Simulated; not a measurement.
# Au2Br: one candidate of a structure search, part 2 of 3

Aim: relax a trial structure of Au2Br and see where it ends.

DFT PBE, scalar-relativistic, plane waves, PAW.

## (4) A loose first relaxation

Contents of input.yaml:

```yaml
crystal:
  lattice:
    - [4.42065087, 0.0, 0.0]
    - [0.0, 4.42065087, 0.0]
    - [0.0, 0.0, 3.12587221]
  atoms:
    - { symbol: Au, position: [0.0, 0.5, 0.0] }
    - { symbol: Au, position: [0.5, 0.0, 0.0] }
    - { symbol: Br, position: [0.5, 0.5, 0.5] }
basis:
  ecutwfc: 420
kpoints:
  mp_grid: { grid: [4, 4, 6] }
hamiltonian:
  xc: pbe
scf:
  occupations: { method: gaussian, width: 0.1 }
  lower_state_search: "off"
output:
  forces: true
  stress: true
  eigenvalues: true
relax:
  adjacent_minimum: "off"
  f_tol: 0.04
  max_steps: 70
  cell: { stress_tol: 0.4 }
```

On the command line:

```
dft run input.yaml --threads 1 --pin off --max-ram 2048MiB --backend cpu --events-out ev --progress --plain --runs-dir out
```

The log of the run:

```text
Warning: RAYON_NUM_THREADS=1 ignored (pool sized by the plan → 1); use --threads N
Engine: dft, aarch64-unknown-linux-gnu
Pseudopotentials: kind: paw
Pseudopotential: Au, paw, valence charge 19, recommended cutoff 420 eV (normal), Au.paw
Pseudopotential: Br, paw, valence charge 7, recommended cutoff 420 eV (normal), Br.paw
Functional definition: PBE
  parameter kappa = 0.804
  parameter beta = 0.06672455060314922
  exchange = pbe_x(kappa = kappa, mu = beta*pi^2/3)
  correlation = pbe_c(beta = beta)
Crystal: 3 atoms, lattice volume = 61.086 Å³
Basis set: ecut = 420 eV, 1195 PW (Γ), exchange–correlation on 60×60×48 points (8 copies of the dense FFT grid, shifted against one another)
Bands: 27, of which v1, the nominal top of the filled ones, is band 23 counted from 1 (22 counted from 0)
Symmetry: 16 space group operations
Space group: P4/mmm (ITA 123), of the structure as read, at distance tolerance 3.9e-5 Å
k-points: 24 of 96
Non-local potential: Au, projectors of the file, l = 0: 3, l = 1: 2, l = 2: 2, l = 3: 1
Non-local potential: Br, projectors of the file, l = 0: 2, l = 1: 2, l = 2: 2
PAW form: soft (Blöchl's): semilocal exchange-correlation on the pseudo side does not see the compensation charge
PAW one-centre angular grid: Au, 590 points (default); XC on 64 Gauss nodes
PAW one-centre angular grid: Br, 110 points (default); XC on 64 Gauss nodes
Initial density: superposition of atomic densities (neutral atoms: chi_scale 0, normalization atom), corrected by the library's trained network
Initial wavefunctions: pseudopotential atomic-orbital guess
Functional: x = pbe(κ = 0.804, μ = 0.2195149727645171), c = pbe(β = 0.06672455060314922)
SCF iter   1: F=—  HF=-29079.114509 eV  |F-HF|=—  |Δ(HF+E_count)|=         —  Δρ=4.47e-3  dr2=1.07e-2  ethr=1.77e-3  ⟨swp⟩=6.0  Hψ=2700  notcnv=0
preconditioner: auto → LDOS  [metal: Δε(μ)=0.024 eV  Ē_g=9.393 eV  σ=0.100 eV  W_gap=0.14  n_scr=18 (ndim 8)  ℏωp=25.6 eV  f_vac=0.045  D(μ)=2.03/eV (n_scr^D=10)  β→1.0]
SCF iter   2: F=—  HF=-29079.114571 eV  |F-HF|=—  |Δ(HF+E_count)|=   6.16e-5  Δρ=2.20e-3  dr2=2.17e-3  ethr=2.37e-5  ⟨swp⟩=2.8  Hψ=1467  notcnv=0
SCF iter   3: F=—  HF=-29079.113993 eV  |F-HF|=—  |Δ(HF+E_count)|=   5.78e-4  Δρ=7.81e-4  dr2=3.81e-4  ethr=4.81e-6  ⟨swp⟩=2.0  Hψ=1131  notcnv=0
SCF iter   4: F=—  HF=-29079.113913 eV  |F-HF|=—  |Δ(HF+E_count)|=   8.05e-5  Δρ=1.77e-4  dr2=3.83e-5  ethr=8.47e-7  ⟨swp⟩=2.0  Hψ=892  notcnv=0
SCF iter   5: F=—  HF=-29079.113868 eV  |F-HF|=—  |Δ(HF+E_count)|=   4.49e-5  Δρ=5.15e-5  dr2=2.81e-6  ethr=8.50e-8  ⟨swp⟩=2.0  Hψ=935  notcnv=0
SCF iter   6: F=—  HF=-29079.113867 eV  |F-HF|=—  |Δ(HF+E_count)|=   7.48e-7  Δρ=1.23e-5  dr2=1.08e-7  ethr=6.25e-9  ⟨swp⟩=2.0  Hψ=948  notcnv=0
SCF iter   7: F=-29079.113867 eV  HF=-29079.113867 eV  |F-HF|=3.46e-10  |Δ(HF+E_count)|=   2.01e-8  Δρ=2.24e-6  dr2=3.82e-9  ethr=2.22e-10  ⟨swp⟩=6.5  Hψ=2633  notcnv=0
SCF 1 converged in 7 iterations: F = -29079.113867 eV  dr2 = 3.82e-9
relax step   1: F+E_penalty+E_count = -29079.11386698 eV  Δ(F+E_penalty+E_count) = +0.000e0 eV  max|allowed force component| = 1.851e-28 eV/Å  Δτ_max = 0.0000 Å  P = +16.339 GPa  Ω = 61.086 Å³  (7 SCF iters, dr2 threshold 1.00e-7 eV, accepted)
Crystal: 3 atoms, lattice volume = 66.258 Å³
Basis set: ecut = 420 eV, 1299 PW (Γ), exchange–correlation on 60×60×48 points (8 copies of the dense FFT grid, shifted against one another)
Initial density: handed on by an earlier stage of this run
Initial wavefunctions: those handed on with the density
iter 1 solved again at ethr=5.28e-5 eV; its pass at ethr=3.10e-3 eV (dr2=2.38e-2 eV) is discarded
SCF iter   1: F=—  HF=-29079.602748 eV  |F-HF|=—  |Δ(HF+E_count)|=         —  Δρ=5.18e-3  dr2=2.51e-2  ethr=5.28e-5  ⟨swp⟩=2.1  Hψ=3575  notcnv=0
preconditioner: auto → LDOS  [metal: Δε(μ)=0.073 eV  Ē_g=8.957 eV  σ=0.100 eV  W_gap=0.35  n_scr=18 (ndim 8)  ℏωp=24.6 eV  f_vac=0.056  D(μ)=1.66/eV (n_scr^D=10)  β→1.0]
SCF iter   2: F=—  HF=-29079.600358 eV  |F-HF|=—  |Δ(HF+E_count)|=   2.39e-3  Δρ=5.45e-3  dr2=1.87e-2  ethr=5.28e-5  ⟨swp⟩=2.0  Hψ=1195  notcnv=0
SCF iter   3: F=—  HF=-29079.595900 eV  |F-HF|=—  |Δ(HF+E_count)|=   4.46e-3  Δρ=9.80e-4  dr2=1.19e-3  ethr=4.15e-5  ⟨swp⟩=2.4  Hψ=1044  notcnv=0
SCF iter   4: F=—  HF=-29079.595698 eV  |F-HF|=—  |Δ(HF+E_count)|=   2.03e-4  Δρ=2.14e-4  dr2=7.44e-5  ethr=2.64e-6  ⟨swp⟩=2.2  Hψ=972  notcnv=0
SCF iter   5: F=—  HF=-29079.595647 eV  |F-HF|=—  |Δ(HF+E_count)|=   5.09e-5  Δρ=5.94e-5  dr2=2.91e-6  ethr=1.65e-7  ⟨swp⟩=2.2  Hψ=921  notcnv=0
SCF iter   6: F=-29079.595649 eV  HF=-29079.595649 eV  |F-HF|=1.50e-7  |Δ(HF+E_count)|=   1.84e-6  Δρ=1.40e-5  dr2=1.47e-7  ethr=6.67e-10  ⟨swp⟩=4.6  Hψ=3034  notcnv=0
SCF 2 converged in 6 iterations: F = -29079.595649 eV  dr2 = 1.47e-7
relax step   2: F+E_penalty+E_count = -29079.59564886 eV  Δ(F+E_penalty+E_count) = -4.818e-1 eV  max|allowed force component| = 2.998e-29 eV/Å  Δτ_max = 0.0000 Å  P = +7.486 GPa  Ω = 66.258 Å³  energy of the carried Pulay correction = -1.209e-3 eV  (6 SCF iters, dr2 threshold 3.00e-7 eV, accepted)
Crystal: 3 atoms, lattice volume = 69.279 Å³
Basis set: ecut = 420 eV, 1355 PW (Γ), exchange–correlation on 60×60×48 points (8 copies of the dense FFT grid, shifted against one another)
iter 1 solved again at ethr=1.37e-5 eV; its pass at ethr=3.10e-3 eV (dr2=6.16e-3 eV) is discarded
SCF iter   1: F=—  HF=-29079.850095 eV  |F-HF|=—  |Δ(HF+E_count)|=         —  Δρ=2.96e-3  dr2=6.28e-3  ethr=1.37e-5  ⟨swp⟩=2.9  Hψ=3734  notcnv=0
preconditioner: auto → LDOS  [insulator: Δε(μ)=0.225 eV  Ē_g=8.704 eV  σ=0.100 eV  W_gap=0.67  n_scr=18 (ndim 8)  ℏωp=24.0 eV  f_vac=0.065  D(μ)=1.45/eV (n_scr^D=6)  ε∞_Penn≈8.6  β→1.0]
SCF iter   2: F=—  HF=-29079.849573 eV  |F-HF|=—  |Δ(HF+E_count)|=   5.22e-4  Δρ=2.44e-3  dr2=3.82e-3  ethr=1.37e-5  ⟨swp⟩=2.0  Hψ=1088  notcnv=0
SCF iter   3: F=—  HF=-29079.848669 eV  |F-HF|=—  |Δ(HF+E_count)|=   9.05e-4  Δρ=5.84e-4  dr2=3.02e-4  ethr=8.49e-6  ⟨swp⟩=2.2  Hψ=1085  notcnv=0
SCF iter   4: F=—  HF=-29079.848582 eV  |F-HF|=—  |Δ(HF+E_count)|=   8.66e-5  Δρ=1.05e-4  dr2=1.43e-5  ethr=6.71e-7  ⟨swp⟩=2.3  Hψ=1033  notcnv=0
SCF iter   5: F=—  HF=-29079.848528 eV  |F-HF|=—  |Δ(HF+E_count)|=   5.37e-5  Δρ=2.39e-5  dr2=5.83e-7  ethr=3.17e-8  ⟨swp⟩=2.0  Hψ=889  notcnv=0
SCF iter   6: F=-29079.848528 eV  HF=-29079.848528 eV  |F-HF|=8.00e-9  |Δ(HF+E_count)|=   2.36e-7  Δρ=4.76e-6  dr2=1.78e-8  ethr=6.67e-10  ⟨swp⟩=5.9  Hψ=2700  notcnv=0
SCF 3 converged in 6 iterations: F = -29079.848528 eV  dr2 = 1.78e-8
relax step   3: F+E_penalty+E_count = -29079.84852843 eV  Δ(F+E_penalty+E_count) = -2.529e-1 eV  max|allowed force component| = 3.734e-29 eV/Å  Δτ_max = 0.0000 Å  P = +3.490 GPa  Ω = 69.279 Å³  energy of the carried Pulay correction = -1.841e-3 eV  (6 SCF iters, dr2 threshold 3.00e-7 eV, accepted)
[... from here on, the SCF cycles and remarks between the steps are left out ...]
relax step   4: F+E_penalty+E_count = -29080.06568895 eV  Δ(F+E_penalty+E_count) = -2.172e-1 eV  max|allowed force component| = 3.892e-29 eV/Å  Δτ_max = 0.0000 Å  P = +2.710 GPa  Ω = 69.014 Å³  energy of the carried Pulay correction = -1.713e-3 eV  (6 SCF iters, dr2 threshold 3.00e-7 eV, accepted)
relax step   5: F+E_penalty+E_count = -29080.25356713 eV  Δ(F+E_penalty+E_count) = -1.879e-1 eV  max|allowed force component| = 4.681e-29 eV/Å  Δτ_max = 0.0000 Å  P = +1.448 GPa  Ω = 69.306 Å³  energy of the carried Pulay correction = -1.713e-3 eV  (5 SCF iters, dr2 threshold 3.00e-7 eV, accepted)
relax step   6: F+E_penalty+E_count = -29080.39621388 eV  Δ(F+E_penalty+E_count) = -1.426e-1 eV  max|allowed force component| = 8.940e-30 eV/Å  Δτ_max = 0.0000 Å  P = +0.307 GPa  Ω = 68.968 Å³  energy of the carried Pulay correction = -1.569e-3 eV  (6 SCF iters, dr2 threshold 3.00e-7 eV, accepted)
relax step   7: F+E_penalty+E_count = -29080.44360738 eV  Δ(F+E_penalty+E_count) = -4.739e-2 eV  max|allowed force component| = 5.588e-29 eV/Å  Δτ_max = 0.0000 Å  P = +1.699 GPa  Ω = 65.851 Å³  energy of the carried Pulay correction = -7.780e-4 eV  (7 SCF iters, dr2 threshold 3.00e-7 eV, accepted)
relax step   8: F+E_penalty+E_count = -29080.45361830 eV  Δ(F+E_penalty+E_count) = -1.001e-2 eV  max|allowed force component| = 8.152e-30 eV/Å  Δτ_max = 0.0000 Å  P = -0.744 GPa  Ω = 67.933 Å³  energy of the carried Pulay correction = -1.265e-3 eV  (5 SCF iters, dr2 threshold 3.00e-7 eV, accepted)
relax step   9: F+E_penalty+E_count = -29080.45450109 eV  Δ(F+E_penalty+E_count) = -8.828e-4 eV  max|allowed force component| = 8.677e-30 eV/Å  Δτ_max = 0.0000 Å  P = +0.389 GPa  Ω = 67.270 Å³  energy of the carried Pulay correction = -1.124e-3 eV  (4 SCF iters, dr2 threshold 3.00e-7 eV, accepted)
relax step  10: F+E_penalty+E_count = -29080.45493468 eV  Δ(F+E_penalty+E_count) = -4.336e-4 eV  max|allowed force component| = 1.841e-29 eV/Å  Δτ_max = 0.0000 Å  P = +0.002 GPa  Ω = 67.455 Å³  energy of the carried Pulay correction = -1.161e-3 eV  (4 SCF iters, dr2 threshold 3.00e-7 eV, accepted)
relax step  11: F+E_penalty+E_count = -29080.63058303 eV  Δ(F+E_penalty+E_count) = -1.756e-1 eV  max|allowed force component| = 2.261e-29 eV/Å  Δτ_max = 0.0000 Å  P = +3.523 GPa  Ω = 67.455 Å³  stress off target by 9.64e0 GPa  SCF on the basis re-selected at this cell (its energy is not comparable with the rows above)  (7 SCF iters)
relax step  12: F+E_penalty+E_count = -29080.76000381 eV  Δ(F+E_penalty+E_count) = -1.294e-1 eV  max|allowed force component| = 9.046e-29 eV/Å  Δτ_max = 0.0000 Å  P = +2.598 GPa  Ω = 68.287 Å³  energy of the carried Pulay correction = -1.362e-4 eV  (6 SCF iters, dr2 threshold 3.00e-7 eV, accepted)
relax step  13: F+E_penalty+E_count = -29080.85140403 eV  Δ(F+E_penalty+E_count) = -9.140e-2 eV  max|allowed force component| = 1.841e-29 eV/Å  Δτ_max = 0.0000 Å  P = +1.430 GPa  Ω = 69.518 Å³  energy of the carried Pulay correction = -3.739e-4 eV  (5 SCF iters, dr2 threshold 3.00e-7 eV, accepted)
relax step  14: F+E_penalty+E_count = -29080.90219680 eV  Δ(F+E_penalty+E_count) = -5.079e-2 eV  max|allowed force component| = 6.363e-29 eV/Å  Δτ_max = 0.0000 Å  P = +0.891 GPa  Ω = 70.386 Å³  energy of the carried Pulay correction = -5.368e-4 eV  (6 SCF iters, dr2 threshold 3.00e-7 eV, accepted)
relax step  15: F+E_penalty+E_count = -29080.91493638 eV  Δ(F+E_penalty+E_count) = -1.274e-2 eV  max|allowed force component| = 4.220e-29 eV/Å  Δτ_max = 0.0000 Å  P = -0.217 GPa  Ω = 71.831 Å³  energy of the carried Pulay correction = -8.679e-4 eV  (6 SCF iters, dr2 threshold 3.00e-7 eV, accepted)
Basis set: ecut = 420 eV, 1407 PW (Γ), exchange–correlation on 54×54×64 points (8 copies of the dense FFT grid, shifted against one another)
iter 1 solved again at ethr=2.38e-7 eV; its pass at ethr=3.10e-3 eV (dr2=1.07e-4 eV) is discarded
SCF iter   1: F=—  HF=-29080.893369 eV  |F-HF|=—  |Δ(HF+E_count)|=         —  Δρ=1.91e-3  dr2=9.24e-5  ethr=2.38e-7  ⟨swp⟩=4.0  Hψ=4620  notcnv=0
preconditioner: auto → LDOS  [metal: Δε(μ)=0.043 eV  Ē_g=8.761 eV  σ=0.100 eV  W_gap=0.23  n_scr=18 (ndim 8)  ℏωp=23.6 eV  f_vac=0.083  D(μ)=1.74/eV (n_scr^D=14)  β→1.0]
SCF iter   2: F=—  HF=-29080.920722 eV  |F-HF|=—  |Δ(HF+E_count)|=   2.74e-2  Δρ=2.26e-4  dr2=4.20e-5  ethr=2.05e-7  ⟨swp⟩=2.8  Hψ=1306  notcnv=0
SCF iter   3: F=—  HF=-29080.920678 eV  |F-HF|=—  |Δ(HF+E_count)|=   4.40e-5  Δρ=1.10e-4  dr2=5.32e-6  ethr=9.33e-8  ⟨swp⟩=2.5  Hψ=1073  notcnv=0
SCF iter   4: F=—  HF=-29080.920717 eV  |F-HF|=—  |Δ(HF+E_count)|=   3.86e-5  Δρ=1.77e-5  dr2=1.51e-7  ethr=1.18e-8  ⟨swp⟩=2.2  Hψ=1025  notcnv=0
SCF iter   5: F=—  HF=-29080.920715 eV  |F-HF|=—  |Δ(HF+E_count)|=   2.11e-6  Δρ=5.62e-6  dr2=3.29e-8  ethr=3.36e-10  ⟨swp⟩=2.2  Hψ=1003  notcnv=0
SCF iter   6: F=—  HF=-29080.920715 eV  |F-HF|=—  |Δ(HF+E_count)|=   4.24e-8  Δρ=1.63e-6  dr2=3.48e-9  ethr=7.31e-11  ⟨swp⟩=2.1  Hψ=982  notcnv=0
SCF iter   7: F=-29080.920715 eV  HF=-29080.920715 eV  |F-HF|=3.64e-12  |Δ(HF+E_count)|=  2.73e-10  Δρ=2.75e-7  dr2=5.04e-11  ethr=4.27e-12  ⟨swp⟩=5.0  Hψ=2435  notcnv=0
SCF 16 converged in 7 iterations: F = -29080.920715 eV  dr2 = 5.04e-11
relax step  16: F+E_penalty+E_count = -29080.92071470 eV  Δ(F+E_penalty+E_count) = -5.778e-3 eV  max|allowed force component| = 4.220e-29 eV/Å  Δτ_max = 0.0000 Å  P = -0.043 GPa  Ω = 71.831 Å³  stress off target by 3.55e-1 GPa  SCF on the basis re-selected at this cell (its energy is not comparable with the rows above)  (7 SCF iters)
basis re-selected at this cell: Δ(F+E_penalty+E_count) = -5.778e-3 eV, ΔP = +0.174 GPa vs the last step (what re-selecting the basis moved, of the pressure what is left beyond the Pulay correction that the steps carried, after the strain that the cell walked since its last selection, with what the two solves' SCF thresholds leave and, on support functions, any second-order correction that the steps lacked; it is no measure of the basis error at this ecutwfc). The dense FFT grid was sized anew with the basis: this SCF ran on 27×27×32 points, the steps before it on 30×30×27, so part of this shift can come from that change (see relax.cell in the input reference). This SCF's stress stands 3.55e-1 GPa from its target on what of the cell is left free (relax.cell.stress_tol is 4.00e-1 GPa) and its largest allowed force component is 4.22e-29 eV/Å (relax.f_tol is 4.00e-2 eV/Å): within both
SCF converged after 7 iterations
Free energy (F): -29080.920715 eV
Harris-Foulkes:  -29080.920715 eV  (|F-HF|=3.64e-12)
Internal energy: -29080.911996 eV  (E = F + TS)
E sigma→0 (E₀):  -29080.916355 eV
Entropy (-TS):   -0.008719 eV (-2.906 meV/atom)
Fermi energy:    10.613547 eV
--- Per-component energies (eV) ---
  E_band       = -730.875173
  E_kinetic    = 1341.402233
  E_local      = -5822.511413  (includes V_loc(G=0)·N_el)
  E_nonlocal   = 220.516102
  E_hartree    = 2458.449044
  E_xc         = -716.900733
  E_vxc        = -649.245540  (∫ρ·V_xc dr)
  E_paw        = -21662.101725  (= ΣΔE_a)
  E_vpaw       = -737.937140  (= ΣTr[D̂ρ^β])
  E_aug_tail   = 0.002860  (compensation charges beyond the density's cutoff)
  E_ewald      = -4899.768363
  E_smearing   = -0.008719  (= −TS)
  E_closure    = -0.000000  (closes the sum)
  Σ components = -29080.920715   (vs F -29080.920715, Δ=0.00e0)
--- Forces (eV/Å), atoms counted from 1 ---
  atom   1  Au    -0.00000000     0.00000000    -0.00000000
  atom   2  Au    -0.00000000    -0.00000000     0.00000000
  atom   3  Br    -0.00000000     0.00000000     0.00000000
  max |Σ_I F_I| component: 6.74e-29 eV/Å
--- Stress (GPa, compression-positive) ---
       -0.242849      -0.000000       0.000000
       -0.000000      -0.242849       0.000000
        0.000000       0.000000       0.355329
  P = ⅓ Tr σ = -0.0435 GPa (-0.435 kbar)
--- Band table (eV; the first three rows and the last of 24) ---
  k-point 0: bands = ["-93.9106", "-93.8969", "-45.4920", "-45.4920", "-45.3353", "-45.3353", "-45.3065", "-45.2763", "-4.9157", "4.5972", "5.3498", "5.4984", "6.5381", "6.8573", "6.8573", "7.9457", "7.9457", "8.0228", "8.0630", "8.4911", "8.4911", "9.1531", "10.2256", "16.1719", "17.0531", "17.0531", "17.2367"]
  k-point 1: bands = ["-93.9106", "-93.8969", "-45.4920", "-45.4920", "-45.3353", "-45.3353", "-45.3065", "-45.2763", "-4.8745", "4.1156", "5.3517", "5.3733", "6.5315", "6.5315", "6.6060", "8.1329", "8.2361", "8.2361", "8.6914", "8.6914", "8.9305", "9.1533", "10.2256", "15.8255", "16.2279", "16.6351", "16.6351"]
  k-point 2: bands = ["-93.9106", "-93.8969", "-45.4920", "-45.4920", "-45.3353", "-45.3353", "-45.3066", "-45.2764", "-4.7888", "3.3608", "5.3326", "5.3555", "6.1495", "6.1495", "6.6924", "8.2800", "8.3162", "8.3162", "9.1536", "9.3780", "9.3780", "10.2257", "10.6543", "14.3119", "15.8003", "15.8003", "16.4193"]
  k-point 23: bands = ["-93.9037", "-93.9037", "-45.5094", "-45.5075", "-45.3235", "-45.3201", "-45.2913", "-45.2913", "-4.5501", "5.5461", "5.5461", "6.1316", "6.4330", "6.7832", "6.7832", "6.9355", "7.8143", "7.8143", "8.0307", "8.0307", "8.6070", "8.7351", "12.0472", "12.8856", "12.8856", "15.8513", "17.0823"]
--- Relaxed structure (14 steps of the walk, 14 accepted, 2 SCFs on fresh bases) ---
  F+E_penalty+E_count = -29080.92071470 eV   max|allowed force component| = 4.220e-29 eV/Å   (the final SCF, on the basis selected at the relaxed cell)
  cell:  # Å, volume = 71.8310 Å³
    - [3.944545116940388, -2.5139174975997e-33, 0.0]
    - [-2.5139174975997e-33, 3.944545116940388, 0.0]
    - [0.0, 0.0, 4.616556654800001]
  atoms:
    - { symbol: Au, position: [-2.2344931593364765e-34, 0.49999999999999994, 0.0] }
    - { symbol: Au, position: [0.49999999999999994, 3.5206456385204484e-35, 0.0] }
    - { symbol: Br, position: [0.49999999999999994, 0.49999999999999994, 0.5] }
```

It took 37 s on 1 thread of Arm Neoverse V2, shared host; peak memory 0.34 GiB.

The steps of the relaxation:

| step | energy from step 1 (eV/cell) | largest force component (eV/Å) | pressure (GPa) | volume (Å³) |
| --- | --- | --- | --- | --- |
| 1 | 0.0000 | 0.0000 | 16.34 | 61.09 |
| 2 | -0.4818 | 0.0000 | 7.49 | 66.26 |
| 3 | -0.7347 | 0.0000 | 3.49 | 69.28 |
| 4 | -0.9518 | 0.0000 | 2.71 | 69.01 |
| 5 | -1.1397 | 0.0000 | 1.45 | 69.31 |
| 6 | -1.2823 | 0.0000 | 0.31 | 68.97 |
| 7 | -1.3297 | 0.0000 | 1.70 | 65.85 |
| 8 | -1.3398 | 0.0000 | -0.74 | 67.93 |
| 9 | -1.3406 | 0.0000 | 0.39 | 67.27 |
| 10 | -1.3411 | 0.0000 | 0.00 | 67.46 |
| 11 | -1.5167 | 0.0000 | 3.52 | 67.46 |
| 12 | -1.6461 | 0.0000 | 2.60 | 68.29 |
| 13 | -1.7375 | 0.0000 | 1.43 | 69.52 |
| 14 | -1.7883 | 0.0000 | 0.89 | 70.39 |
| 15 | -1.8011 | 0.0000 | -0.22 | 71.83 |
| 16 | -1.8068 | 0.0000 | -0.04 | 71.83 |

Step 1 is the start. Steps 11, 16 each repeat the geometry before them on a plane-wave basis chosen anew, so the energy can jump there without any move.

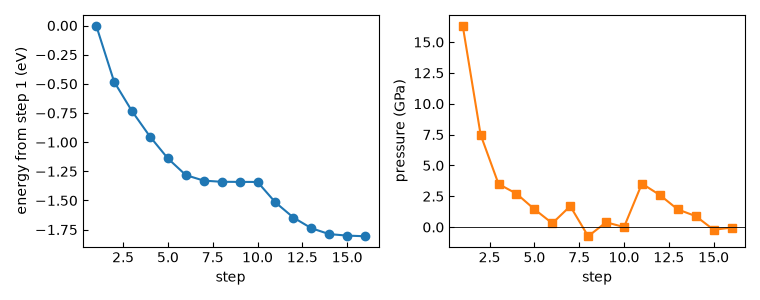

Energy and pressure along the relaxation.

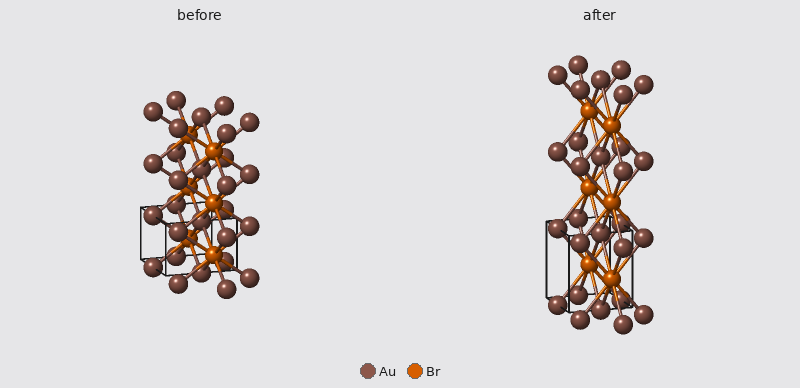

The structure before (left) and after (right) the relaxation, drawn at the same scale.

|  | before | after | change |
| --- | --- | --- | --- |
| a (Å) | 4.421 | 3.945 | -10.8 % |
| b (Å) | 4.421 | 3.945 | -10.8 % |
| c (Å) | 3.126 | 4.617 | +47.7 % |
| volume (Å³/atom) | 20.36 | 23.94 | +17.6 % |
| shortest distance (Å) | 2.707 | 2.789 | +3.0 % |
| space group (0.01 Å) | P4/mmm | P4/mmm | same |

Forces and stress were held to the start's 16 operations: a distortion of lower symmetry was not tested.

## (5) Spin check on a coarse mesh

Contents of input.yaml:

```yaml
crystal:
  lattice:
    - [3.9445451169, 0.0, 0.0]
    - [0.0, 3.9445451169, 0.0]
    - [0.0, 0.0, 4.6165566548]
  atoms:
    - { symbol: Au, position: [0.0, 0.5, 0.0], spin: 1.0 }
    - { symbol: Au, position: [0.5, 0.0, 0.0], spin: 1.0 }
    - { symbol: Br, position: [0.5, 0.5, 0.5] }
basis:
  ecutwfc: 420
kpoints:
  mp_grid: { grid: [4, 4, 4] }
hamiltonian:
  xc: pbe
scf:
  occupations: { method: gaussian, width: 0.1 }
  lower_state_search: "off"
output:
  forces: true
  stress: true
  eigenvalues: true
  populations: true
magnetization:
  spin_polarized: true
```

On the command line:

```
dft run input.yaml --threads 1 --pin off --max-ram 2048MiB --backend cpu --events-out ev --progress --plain --runs-dir out
```

The log of the run, shortened:

```text
[...]
SCF converged after 15 iterations
Magnetization: -0.0000 μB (22.5000 up, 22.5000 down)
Absolute magnetization: 0.0000 μB (∫|ρ↑−ρ↓|, with the PAW one-centre terms)
Spin contamination: 0.0000 ħ² per cell (⟨S²⟩ above its minimum at these occupations)
Per-site moments (μB) at R_I (Å): [(3.130878643224229e-9, 1.1505510228532125), (3.130879149504534e-9, 1.1505510228532125), (3.9294806535376707e-7, 1.2523983605852416)]
[...]
--- Stress (GPa, compression-positive) ---
       -0.764545       0.000000       0.000000
        0.000000      -0.764545       0.000000
        0.000000       0.000000       0.658330
  P = ⅓ Tr σ = -0.2903 GPa (-2.903 kbar)
--- Band table (eV; the first three rows and the last of 36) ---
[...]
--- Löwdin populations: 3 sites ---
  site symbol       q [e]    m [muB]
     0     Au     18.7778    -0.0000
     1     Au     18.7778    -0.0000
     2     Br      7.2154     0.0000
  spilling = 0.005088 (of n_electrons = 45.000000)
```

It took 7.2 s on 1 thread of Arm Neoverse V2, shared host; peak memory 0.33 GiB.

Per atom:

| atom | Löwdin electrons |
| --- | --- |
| Au1 | 18.78 |
| Au2 | 18.78 |
| Br3 | 7.22 |

The Löwdin counts miss 0.23 of the 45 electrons, which the atomic orbitals do not span, so they are no charges.

The same cell is solved with trial moments on Au. The largest site moment that stays is 0.00 μB and the cell's total 0.00 μB. The workflow keeps spin only above 0.25 μB on a site, so the next run goes without spin.

[end of part 2 of 3]
